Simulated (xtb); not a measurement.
**C₆H₈: molecular dynamics (part 1 of 2)**

- system: C₆H₈ (1,3-Cyclohexadiene), SMILES C1=CCCC=C1
- method: GFN1-xTB (xtb 6.7.1 later snapshot)

The geometry was optimised with GFN1-xTB.

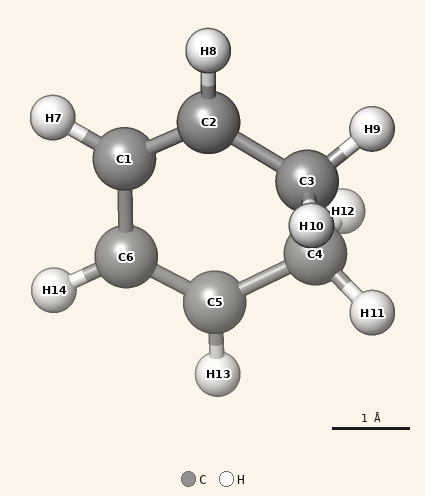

Figure 1. The input geometry (ball-and-stick view, seen at a tilt; atoms are numbered from 1 in the order of the input).

## Input (coord)
```
$coord
     -0.660213616161     -2.892925032406      0.060849181213  c
      0.816890809153     -1.844032546932      1.813059935750  c
      1.734598507055      0.839302960991      1.570551382176  c
     -0.072924531149      2.484857573054      0.008012438768  c
     -1.206325568916      1.064955157533     -2.183030516429  c
     -1.504127508896     -1.436872156120     -2.116965691112  c
     -1.257688324983     -4.848300242601      0.199857434940  h
      1.504751118517     -2.910820738806      3.422445189787  h
      1.979979444338      1.676451634201      3.444536088184  h
      3.607506069172      0.806913055215      0.673611774384  h
      0.935093178249      4.155148700088     -0.675255836113  h
     -1.622008624550      3.165064491613      1.212580562389  h
     -1.866180137113      2.187754831741     -3.765808426632  h
     -2.389313020193     -2.447573276615     -3.664481311829  h
$end
```

## File detailed.inp
```
$md
   temp=500
   time=0.2
   step=1
   dump=20
   hmass=1
   shake=0
   nvt=false
$end
```

Machine: 1 thread of Arm Neoverse V1, 24 GiB of memory available, shared host.

Run as:
```bash
xtb coord --md --input detailed.inp --gfn1 | tee xtb.out
```

## What the program printed
```
* xtb version 6.7.1
   ID    Z sym.   atoms
    1    6 c      1-6
    2    1 h      7-14

           -------------------------------------------------
          |                Calculation Setup                |
           -------------------------------------------------

          program call               : xtb coord --md --input detailed.inp --gfn1
          coordinate file            : coord
          omp threads                :                     1

########################################################################
[WARNING] Please study the warnings concerning your input carefully
-1- prog_main_parseArguments: The use of '--gfn1' is discouraged, please use '--gfn 1' next time
########################################################################

           -------------------------------------------------
          |                 G F N 1 - x T B                 |
           -------------------------------------------------

      * Hamiltonian:
        H0-scaling (s, p, d)           1.850000    2.250000    2.000000
        zeta-weighting                 0.000000
      * Dispersion:
        s8                             2.400000
        a1                             0.630000
        a2                             5.000000
        s9                             0.000000
      * Repulsion:
        kExp                           1.500000
        rExp                           1.000000
      * Coulomb:
        alpha                          2.000000
        third order                    atomic
        anisotropic                    false
      * Halogen bond correction:
        rad-scale                      1.300000
        damping                        0.440000

          ...................................................
          :                      SETUP                      :
          :.................................................:
          :  # basis functions                  40          :
          :  # atomic orbitals                  40          :
          :  # shells                           28          :
          :  # electrons                        32          :
          :  # halogen bonds                     0          :
          :  max. iterations                   250          :
          :  Hamiltonian                  GFN1-xTB          :
          :  restarted?                      false          :
          :  GBSA solvation                  false          :
          :  PC potential                    false          :
          :  electronic temp.          300.0000000     K    :
          :  accuracy                    1.0000000          :
          :  -> integral cutoff          0.2500000E+02      :
          :  -> integral neglect         0.1000000E-07      :
          :  -> SCF convergence          0.1000000E-05 Eh   :
          :  -> wf. convergence          0.2000000E-04 e    :
          :  Broyden damping             0.4000000          :
          :  net charge                          0          :
          :  unpaired electrons                  0          :
          ...................................................

 iter      E             dE          RMSdq      gap      omega  full diag
   1    -17.2127790 -0.172128E+02  0.896E+00    3.48       0.0  T
   2    -17.2377784 -0.249994E-01  0.542E+00    3.44       1.0  T
   3    -17.2380836 -0.305232E-03  0.414E-01    3.41       1.0  T
   4    -17.2392213 -0.113767E-02  0.142E-02    3.43       1.9  T
   5    -17.2392229 -0.166356E-05  0.360E-03    3.43       7.4  T
   6    -17.2392230 -0.866605E-07  0.124E-03    3.43      21.5  T
   7    -17.2392230 -0.802782E-08  0.229E-04    3.43     116.6  T
   8    -17.2392230 -0.430560E-09  0.108E-05    3.43    2485.3  T
   9    -17.2392230 -0.568434E-13  0.170E-06    3.43   15765.9  T

   *** convergence criteria satisfied after 9 iterations ***

         #    Occupation            Energy/Eh            Energy/eV
      -------------------------------------------------------------
         1        2.0000           -0.6628110             -18.0360
       ...           ...                  ...                  ...
        10        2.0000           -0.5195652             -14.1381
        11        2.0000           -0.5083596             -13.8332
        12        2.0000           -0.5004301             -13.6174
        13        2.0000           -0.4690955             -12.7647
        14        2.0000           -0.4637898             -12.6204
        15        2.0000           -0.4558528             -12.4044
        16        2.0000           -0.4010222             -10.9124 (HOMO)
        17                         -0.2751168              -7.4863 (LUMO)
        18                         -0.1768898              -4.8134
        19                         -0.1139165              -3.0998
        20                         -0.1090213              -2.9666
        21                         -0.0945292              -2.5723
       ...                                ...                  ...
        40                          0.6610779              17.9888
      -------------------------------------------------------------
                  HL-Gap            0.1259054 Eh            3.4261 eV
             Fermi-level           -0.3380695 Eh           -9.1993 eV

 SCC (total)                   0 d,  0 h,  0 min,  0.010 sec
 SCC setup                      ...        0 min,  0.000 sec (  0.858%)
 Dispersion                     ...        0 min,  0.000 sec (  0.377%)
 classical contributions        ...        0 min,  0.000 sec (  0.111%)
 integral evaluation            ...        0 min,  0.002 sec ( 22.039%)
 iterations                     ...        0 min,  0.003 sec ( 29.792%)
 molecular gradient             ...        0 min,  0.004 sec ( 45.631%)
 printout                       ...        0 min,  0.000 sec (  1.067%)

         :::::::::::::::::::::::::::::::::::::::::::::::::::::
         ::                     SUMMARY                     ::
         :::::::::::::::::::::::::::::::::::::::::::::::::::::
         :: total energy             -16.958510671240 Eh    ::
         :: gradient norm              0.000021146794 Eh/a0 ::
         :: HOMO-LUMO gap              3.426061235571 eV    ::
         ::.................................................::
         :: SCC energy               -17.239223034690 Eh    ::
         :: -> electrostatic           0.000602852796 Eh    ::
         :: repulsion energy           0.286106891339 Eh    ::
         :: dispersion energy         -0.005394527888 Eh    ::
         :: halogen bond corr.         0.000000000000 Eh    ::
         :: add. restraining           0.000000000000 Eh    ::
         :: total charge               0.000000000000 e     ::
         :::::::::::::::::::::::::::::::::::::::::::::::::::::

           -------------------------------------------------
          |                Property Printout                |
           -------------------------------------------------

    * Orbital Energies and Occupations

         #    Occupation            Energy/Eh            Energy/eV
      -------------------------------------------------------------
         1        2.0000           -0.6628110             -18.0360
       ...           ...                  ...                  ...
         4        2.0000           -0.6145738             -16.7234
         5        2.0000           -0.6026655             -16.3994
         6        2.0000           -0.5731873             -15.5972
         7        2.0000           -0.5629880             -15.3197
         8        2.0000           -0.5401186             -14.6974
         9        2.0000           -0.5239746             -14.2581
        10        2.0000           -0.5195652             -14.1381
        11        2.0000           -0.5083596             -13.8332
        12        2.0000           -0.5004301             -13.6174
        13        2.0000           -0.4690955             -12.7647
        14        2.0000           -0.4637898             -12.6204
        15        2.0000           -0.4558528             -12.4044
        16        2.0000           -0.4010222             -10.9124 (HOMO)
        17                         -0.2751168              -7.4863 (LUMO)
        18                         -0.1768898              -4.8134
        19                         -0.1139165              -3.0998
        20                         -0.1090213              -2.9666
        21                         -0.0945292              -2.5723
        22                         -0.0922845              -2.5112
        23                         -0.0831116              -2.2616
        24                         -0.0762742              -2.0755
        25                         -0.0583090              -1.5867
        26                         -0.0468147              -1.2739
        27                          0.0920884               2.5059
       ...                                ...                  ...
        40                          0.6610779              17.9888
      -------------------------------------------------------------
                  HL-Gap            0.1259054 Eh            3.4261 eV
             Fermi-level           -0.3380695 Eh           -9.1993 eV

  Mulliken/CM5 charges         n(s)   n(p)   n(d)
     1     -0.04042 -0.09682   1.055  2.985  0.000
     2     -0.03518 -0.09545   1.068  2.967  0.000
     3     -0.04076 -0.14473   1.025  3.016  0.000
     4     -0.04076 -0.14473   1.025  3.016  0.000
     5     -0.03518 -0.09545   1.068  2.967  0.000
     6     -0.04042 -0.09681   1.055  2.985  0.000
     7      0.02735  0.08311   0.973  0.000  0.000
     8      0.02758  0.08303   0.972  0.000  0.000
     9      0.02804  0.08266   0.972  0.000  0.000
    10      0.03339  0.08819   0.967  0.000  0.000
    11      0.02804  0.08266   0.972  0.000  0.000
    12      0.03339  0.08819   0.967  0.000  0.000
    13      0.02758  0.08303   0.972  0.000  0.000
    14      0.02735  0.08311   0.973  0.000  0.000

Wiberg/Mayer (AO) data.
largest (>0.10) Wiberg bond orders for each atom
```

The xtb run behind this (14 atoms in its input) took 1.7 s of wall time on one thread of Arm Neoverse V1. The machine was shared, so the time is rough.
